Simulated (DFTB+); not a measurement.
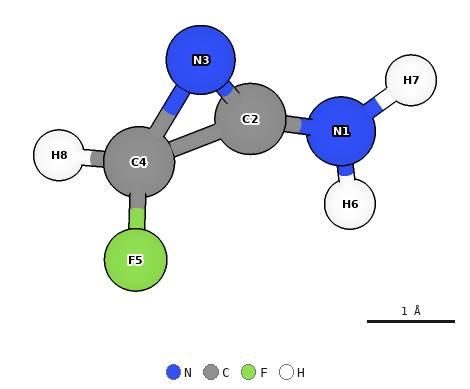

**Figure 1.** The structure as given in the input (ball-and-stick view, seen at a tilt; atoms are numbered from 1 in the order of the input). Bond lengths as drawn: C–C 1.44 Å, C–F 1.38 Å, C–H 1.08 Å, C–N 1.28 to 1.46 Å and H–N 1.01 Å.

Run report: C2H3FN2, single-point calculation

C2H3FN2, computed with GFN2-xTB, R-SCC, dispersion built in (DFTB+ 25.1).

The geometry comes from this level: GFN2-xTB.

### Input file (dftb_in.hsd)
```
Geometry = xyzFormat {
  <<< "mol.xyz"
}

Hamiltonian = xTB {
  Method = "GFN2-xTB"
  MaxSCCIterations = 100
  Mixer = Anderson {
    MixingParameter = 0.2
  }
}

Options {
  WriteResultsTag = Yes
}

InputVersion = 25.1
```

### File mol.xyz
```
8

N     -0.095210     1.388560    -0.340880
C      0.134030     0.229110     0.245960
N      0.706500    -0.406100     1.194730
C     -0.108250    -1.188210     0.264800
F      0.536900    -1.975280    -0.663920
H     -0.568950     1.420380    -1.228790
H      0.425080     2.197900    -0.042710
H     -1.030100    -1.666350     0.570810
```

Run as:
```bash
dftb+ > run.log
```

### Log
```
|  DFTB+ development version (commit: a23bfb2)

Reading input file 'dftb_in.hsd'
Parser version: 14

--------------------------------------------------------------------------------

Processed input in HSD format written to 'dftb_pin.hsd'

Starting initialization...
--------------------------------------------------------------------------------
OpenMP threads:              1
Chosen random seed:          658588709
Current stacksize:           unlimited
Mode:                        Static calculation
Self consistent charges:     Yes
SCC-tolerance:                 0.100000E-04
Max. scc iterations:                    100
Shell resolved Hubbard:      Yes
Spin polarisation:           No
Nr. of up electrons:            14.000000
Nr. of down electrons:          14.000000
Periodic boundaries:         No
Electronic solver:           Relatively robust
Mixer:                       Anderson mixer
Mixing parameter:                  0.200000
Nr. of chrg. vectors to mix:              4
Max. SCC-cycles:                        100
tblite library version:      0.3.0
-> parametrization:          GFN2-xTB
-> repulsion:                Yes
-> dispersion:               Yes
-> halogen bonding:          No
-> electrostatics:           Yes
   -> isotropic:             Yes
   -> anisotropic:           Yes
   -> third-order:           Yes
Electronic temperature:              0.950045E-03 H      0.258520E-01 eV
Initial charges:             Set automatically (system chrg:   0.000E+00)
Included shells:             N:  s, p
                             C:  s, p
                             F:  s, p
                             H:  s
Extra options:
                             Mulliken analysis

--------------------------------------------------------------------------------

***  Geometry step: 0

 iSCC Total electronic   Diff electronic      SCC error
    1   -0.16332913E+02    0.00000000E+00    0.84900029E+00
    2   -0.16341776E+02   -0.16332913E+02    0.82240479E+00
    3   -0.16457174E+02   -0.88628399E-02    0.40889862E+00
    4   -0.16477567E+02   -0.11539795E+00    0.36065062E+00
    5   -0.16430768E+02   -0.20393108E-01    0.57812747E+00
    6   -0.16478849E+02    0.46799794E-01    0.96694147E-01
    7   -0.16481329E+02   -0.48081785E-01    0.40202508E-01
    8   -0.16481208E+02   -0.24799565E-02    0.19190819E-01
    9   -0.16481334E+02    0.12171849E-03    0.85017157E-02
   10   -0.16481400E+02   -0.12663846E-03    0.43182115E-02
   11   -0.16481409E+02   -0.66085677E-04    0.23149174E-02
   12   -0.16481405E+02   -0.84576201E-05    0.69381979E-03
   13   -0.16481408E+02    0.41022956E-05    0.18086388E-03
   14   -0.16481407E+02   -0.30802732E-05    0.13195583E-03
   15   -0.16481404E+02    0.84663099E-06    0.39078422E-04
   16   -0.16481403E+02    0.30310287E-05    0.21007860E-04
   17   -0.16481403E+02    0.61607182E-06    0.78291007E-05

Total Energy:                      -16.3161641998 H         -443.9854 eV
Extrapolated to 0K:                -16.3161641998 H         -443.9854 eV
Total Mermin free energy:          -16.3161641998 H         -443.9854 eV
Force related energy:              -16.3161641998 H         -443.9854 eV

--------------------------------------------------------------------------------
--------------------------------------------------------------------------------
SCC                                    +       0.01 ( 90.1%)       0.01 ( 92.9%)
--------------------------------------------------------------------------------
Missing                                +       0.00 (  9.9%)       0.00 (  7.1%)
Total                                  =       0.01 (100.0%)       0.01 (100.0%)
--------------------------------------------------------------------------------
```

### File band.out
```
 KPT            1  SPIN            1  KWEIGHT    1.0000000000000000
     1    -21.9208  2.00000
     2    -19.2282  2.00000
     3    -18.5449  2.00000
     4    -16.7550  2.00000
     5    -16.5267  2.00000
     6    -15.8810  2.00000
     7    -15.3567  2.00000
     8    -14.4834  2.00000
     9    -14.0340  2.00000
    10    -13.8972  2.00000
    11    -12.7686  2.00000
    12    -12.5664  2.00000
    13    -11.3933  2.00000
    14    -10.7826  2.00000
    15     -6.1892  0.00000
    16     -1.7229  0.00000
    17     -0.6825  0.00000
    18      1.0608  0.00000
    19      3.7095  0.00000
    20      4.8287  0.00000
    21      6.4796  0.00000
    22      8.4576  0.00000
    23     19.8198  0.00000
```

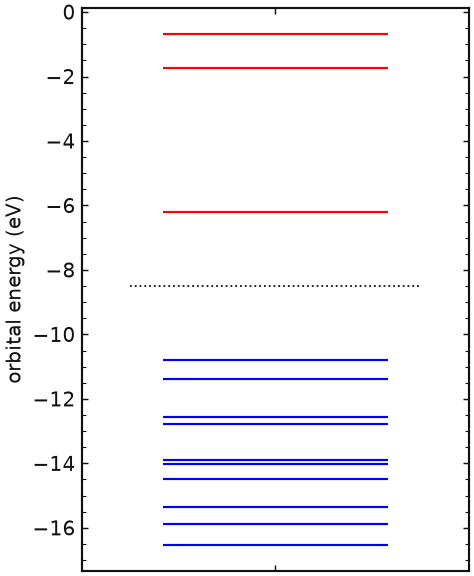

**Figure 2.** Orbital energies near the frontier; the dotted line parts filled from empty levels, and levels within 0.02 eV of each other stand side by side. Highest filled −10.78 eV, lowest empty −6.19 eV, 4.59 eV apart.

### Key numbers

- outcome: converged
- Mermin free energy: −16.316164 hartree
- basis functions: 23
- HOMO: −10.78 eV
- LUMO: −6.19 eV
- dipole moment: 5.34 D
- hardware: 1 thread of Intel Xeon @ 2.50GHz (Skylake/Cascade Lake), 32 GiB of memory available, shared host
- peak memory: 0.071 GiB

### Remarks

Settings noted for this run: mixer_damping.

The DFTB+ run behind this (8 atoms in its input) took 0.06 s of wall time on one thread of Intel Xeon Platinum 8259CL (Skylake/Cascade Lake). The machine was shared, so the time is rough.
